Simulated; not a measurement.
**What do other settings change for rock-salt NbC, an end member of the NbC–TiC series (64 atoms)?**

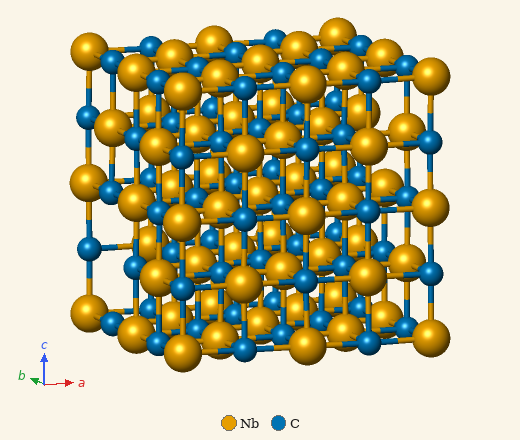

The cell (niobium orange, carbon blue). Some periodic images of atoms are drawn too.

The cell holds 64 atoms: 32 Nb and 32 C. Cell: a = 8.940 Å, b = 8.940 Å, c = 8.940 Å, α = 90.0°, β = 90.0°, γ = 90.0°. It derives from NbC (rock-salt), repeated 2×2×2. Rock-salt NbC, 2 x 2 x 2 conventional cells, 0 of 32 Nb sites given to Ti at random (x = 0.000), lattice by Vegard's rule (a = 4.47 Å); not relaxed, displaced by a Gaussian of 0.02 Å.

Geometry: as built.

Reference run: Kohn-Sham DFT, PBE, PAW (set soft_2), plane waves, cutoff 420 eV, k-mesh 2×2×2, gaussian smearing of 0.025 eV.

| Quantity | Value |
| --- | --- |
| r.m.s. force component | 0.2568 eV/Å |
| pressure | 3.696 GPa |
| spacing of highest filled and lowest empty level | 0.0016 eV |
| SCF cycles | 8 |
| time | 80 s on 4 threads of Arm Neoverse V2, shared host |

Q: Estimate how much each variant changes the results, and its time and memory.
- cutoff 300 eV
- Γ point alone
- functional BLYP
- k-mesh 3×3×3

Differences are against the plane-wave reference (Kohn-Sham DFT, PBE, PAW (set soft_2), plane waves), whose r.m.s. force component is 0.257 eV/Å. Energies are set beside the reference only for runs with its functional, potentials and electron count. The program adds a Pulay correction for the finite basis to its stress, so pressure follows the cutoff otherwise than in a code without one. Times are for 4 threads of Arm Neoverse V2, shared host. The reference's time includes ELF and grids, which some other runs skip.

```csv
run,"Δ force, r.m.s. (meV/Å)",share of r.m.s. force (%),Δ energy (meV/atom),Δ pressure (GPa),cycles,time,host memory (GiB)
reference,-,-,-,-,8,80 s,5.1
cutoff 300 eV,7.63,2.97,86.9,1.36,7,47 s,3.3
Γ point alone,242,94.3,97.4,-0.0028,9,8.1 s,0.97
functional BLYP,18.6,7.25,-,10.6,8,79 s,5.1
k-mesh 3×3×3,65.5,25.5,-2.11,-0.0519,7,3.8 min,5.4
```

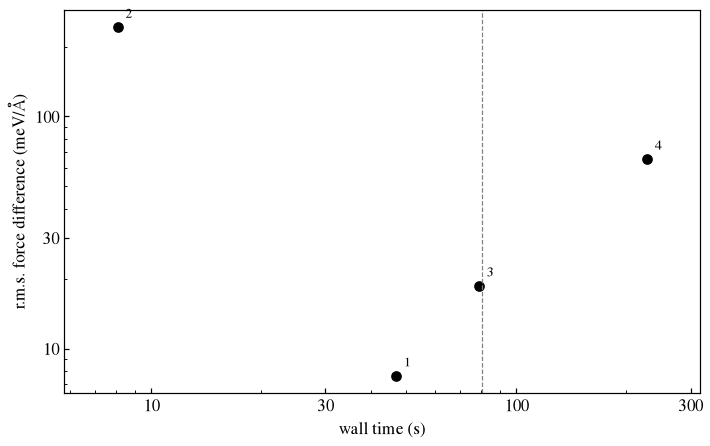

Force difference from the reference against wall time; the dashed line marks the reference's time. Points: 1 cutoff 300 eV; 2 Γ point alone; 3 functional BLYP; 4 k-mesh 3×3×3.

The change to functional BLYP moves the forces by 19 meV/Å r.m.s. (7.2 %). Among numerical settings the force difference runs from 7.6 meV/Å (cutoff 300 eV) to 242 meV/Å (Γ point alone). The tighter setting k-mesh 3×3×3 moves forces by 26 %, so the reference isn't converged in that respect. 

[Logs are printed without paths, hosts, clocks, repeated set-up lines and the standing remarks that a program may print on its own settings, such as how far it seeks lower states.]

[Hosts, paths, dates, database ids (printed as entryN), source tags and the programs' standing remarks are cut or masked in the printed files.]
